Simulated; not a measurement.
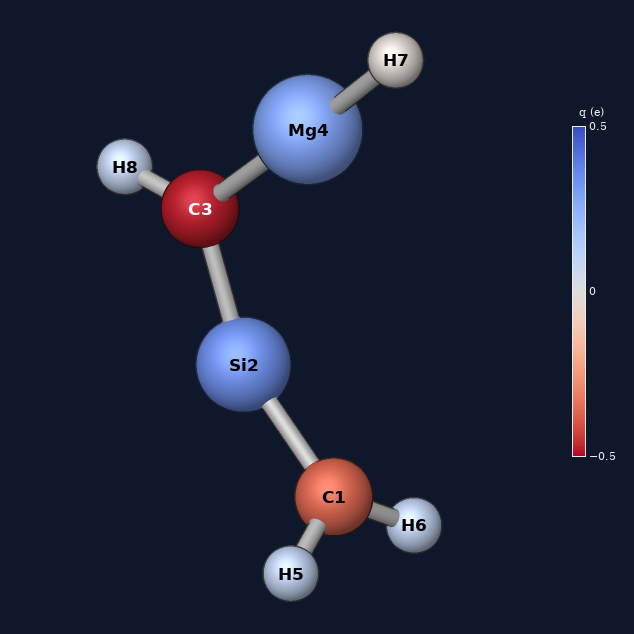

Atoms are coloured by their Mulliken charges. The computed structure is the end point of a PBE-D4/def2-SVP optimisation. No frequency run is at hand to confirm it as a minimum. Method: RKS PBE-D4/def2-SVP.

Give the Mulliken charges atom by atom.

```tsv
atom	value (e)
C1	−0.35
Si2	0.32
C3	−0.48
Mg4	0.27
H5	0.09
H6	0.09
H7	−0.02
H8	0.08
```

Mulliken values depend strongly on the basis set and can even reverse the polarity of a bond.

The run behind this (8 atoms in its input) took 36 s on 2 threads of Arm Neoverse V1. The host was shared, so the time is rough. The program was a development build.
